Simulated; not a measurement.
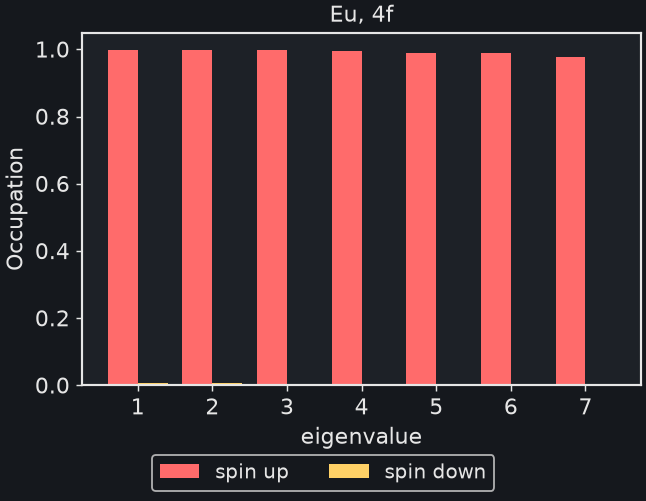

Eigenvalues of the local occupation matrix of the f shell (Löwdin-orthogonalised atomic projectors).

This input was run:

```
crystal:
  lattice:
    - [4.1334187892, 0.0, 0.0]
    - [-2.0667093946, 3.5796456759, 0.0]
    - [0.0, 0.0, 32.0]
  atoms:
    - { symbol: Eu, position: [0.0, 0.0, 0.5024657167], spin: 7.48 }
    - { symbol: Cl, position: [0.3333333333, 0.6666666667, 0.5530271001] }
    - { symbol: Br, position: [0.3333333333, 0.6666666667, 0.4445071833] }
  periodic: [true, true, false]
basis:
  ecutwfc: 500
kpoints:
  mp_grid: { grid: [9, 9, 1] }
  band_path:
    path:
      - [0, 0, 0]
      - [0.5, 0, 0]
      - [0.3333333333333, 0.3333333333333, 0]
      - [0, 0, 0]
    npoints: 8
hamiltonian:
  xc: r2scan
scf:
  occupations: { method: gaussian, width: 0.02 }
output:
  forces: true
  stress: true
  eigenvalues: true
  hubbard: { sites: [{ species: Eu, l: f }] }
  populations: true
magnetization:
  spin_polarized: true
```

Command:
```bash
dft run input.yaml --threads 4 --pin off --max-ram 10240MiB --backend cpu --events-out ev --progress --plain --runs-dir out
```

### What configuration do these occupations show?

Counting eigenvalues over 0.6 as filled, Eu has 7 filled f states (f⁷), 7 up and 0 down; the eigenvalues sum to 7.0.

The run may have settled in a state above the lowest, so this need not be the ground state. Spin-orbit coupling is left out, which matters for Eu. Open shells can settle in several states, and this one need not be the lowest.

The r2SCAN single point behind this (3 atoms in its input) took 2.1 min on 4 threads of Intel Xeon at 2.5 GHz (Skylake/Cascade Lake), with a peak memory of 1.8 GiB. The host was shared, so the time is rough. The program was a development build.
